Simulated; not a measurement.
# Simulated scanning tunnelling microscopy of Pt(211)

Constant-current images of Pt(211), simulated with r²SCAN, 22 × 10 k-points in the plane, at a sample bias of −2 V and +2 V. Heights count from the topmost atom.

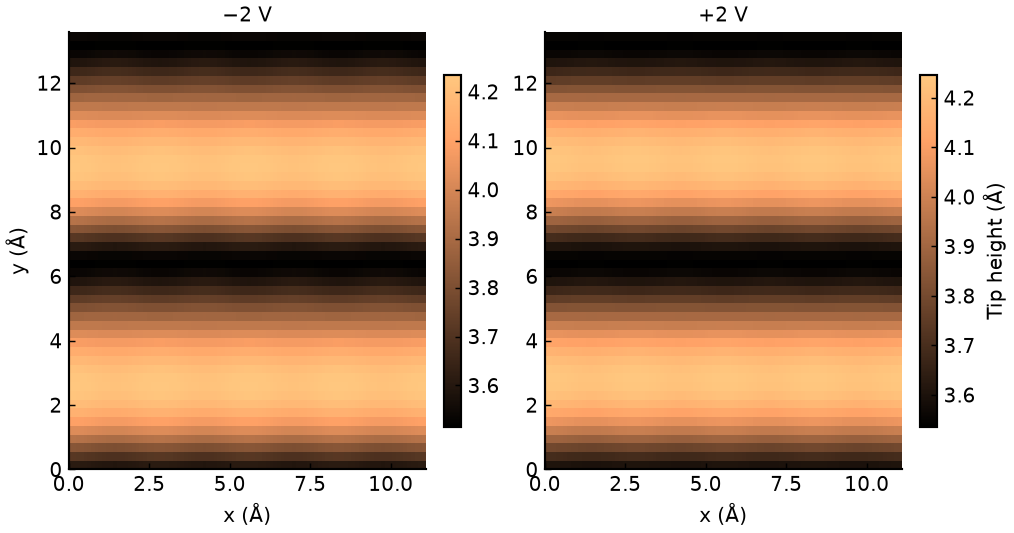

At −2 V, where electrons tunnel out of filled states of the sample, the tip stands highest along rows of Pt atoms, the edges of this face's steps, and its height varies by 0.72 Å. At +2 V, where electrons tunnel into empty states of the sample, the tip stands highest along rows of Pt atoms, the edges of this face's steps, and its height varies by 0.71 Å. Both polarities show the maximum at the same kind of site. The images rest on the density of states at the tip's centre (Tersoff–Hamann), without a real tip's shape or forces.

Run time: 5 min on 4 threads of AMD EPYC 9R14 (Zen 4), shared host (SCF and DOS, r2SCAN, Pt, 12 atoms, k-mesh 22×10×1, cutoff 500 eV).
